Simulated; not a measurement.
# Formation energy of Br_N in AlN

Br on an N site (Br_N) in AlN (F4̄3m), in a supercell of 54 atoms. The total energies were computed with r²SCAN. Formation energies are given with chemical potentials of the pure elements. For N that is the N-rich limit. Other conditions shift all charge states alike, by an amount that depends on the compounds of Br too. Each straight piece belongs to one charge state, whose charge is the slope; dots mark the transition levels.

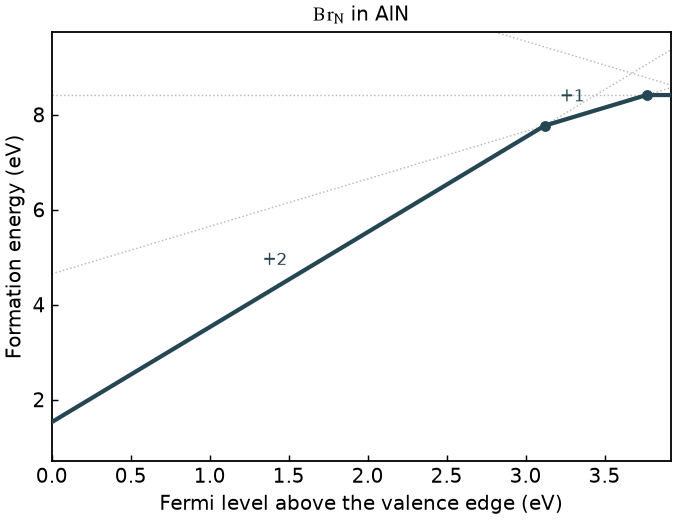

## Questions

1. Where is the level ε(+1/0)?
2. Does it act as a donor or an acceptor when the Fermi level is in the middle of the gap?

## Answers

1. 3.77 eV above the valence edge, which is 0.15 eV below the conduction edge.
2. As a donor: it is positively charged.

Levels within about 0.2 eV of a band edge can't be told from shallow ones in a cell of 54 atoms. Charge states from +2 to −1 were run. The corrections for finite cell size reach 1.70 eV. The gap is 3.92 eV in r²SCAN, as a rule still less than the measured one. The chemical potential of Br is that of the pure element; where a compound with the host's elements holds it more firmly, the true limit is lower, which raises all these energies alike and leaves the levels alone. The host's structure is taken as given; whether AlN has it at room conditions isn't tested.

Measured cost of this study's runs, whether or not they are used above, all on 4 threads of Arm Neoverse V1, shared host:

| run | level | formula | atoms | charge | k-mesh | cutoff | runs | wall time |
| --- | --- | --- | --- | --- | --- | --- | --- | --- |
| relaxation of atoms | r2SCAN, spin-polarised | Al27BrN26 | 54 | -1 | 1×1×1 | 500 eV | 1 | 3.8 min |
| relaxation of atoms | r2SCAN | Al27BrN26 | 54 | 0 | 1×1×1 | 500 eV | 1 | 99 s |
| relaxation of atoms | r2SCAN, spin-polarised | Al27BrN26 | 54 | +1 | 1×1×1 | 500 eV | 1 | 4.7 min |
| relaxation of atoms | r2SCAN | Al27BrN26 | 54 | +2 | 1×1×1 | 500 eV | 1 | 57 s |
| relaxation of atoms and bands | r2SCAN | AlN | 2 | 0 | 3×3×3 | 500 eV | 1 | 2.2 s |
| SCF and fields at the nuclei, from a saved state | r2SCAN, spin-polarised | Al27BrN26 | 54 | -1 | 2×2×2 | 500 eV | 1 | 1.9 min |
| SCF, from a saved state | r2SCAN | Al27BrN26 | 54 | 0 | 2×2×2 | 500 eV | 4 | 36 to 47 s each |
| SCF and fields at the nuclei, from a saved state | r2SCAN, spin-polarised | Al27BrN26 | 54 | +1 | 2×2×2 | 500 eV | 1 | 1.9 min |
| SCF, from a saved state | r2SCAN | Al27BrN26 | 54 | +2 | 2×2×2 | 500 eV | 1 | 47 s |
| SCF and bands | r2SCAN | AlN | 2 | 0 | 6×6×6 | 500 eV | 1 | 1.7 s |
| place-levels (post-processing) | r2SCAN | Al27BrN26 | 54 | 0 | – | – | 1 | 0.46 s |

Each time is that of one step. Some steps read the files of earlier runs, which need not all be listed here.
